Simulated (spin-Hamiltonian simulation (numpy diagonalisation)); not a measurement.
# Mo⁵⁺: resonance fields against angle

Each point is a computed resonance of Mo⁵⁺ at 34 GHz for one direction of the field in the xy plane. Spin S = 1/2; g = 1.9266, 1.9493 and 1.9143 along x, y and z. Nuclei are left out.

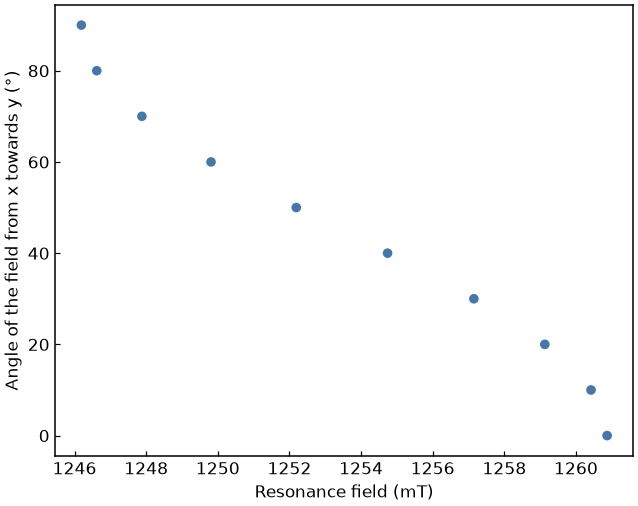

A spin 1/2 has one line at each angle. It sits at 1260.9 mT with the field along x and at 1246.2 mT along y, which gives g = 1.927 and 1.949 by hν = g μ_B B. In between g follows g² = gx² cos²θ + gy² sin²θ.
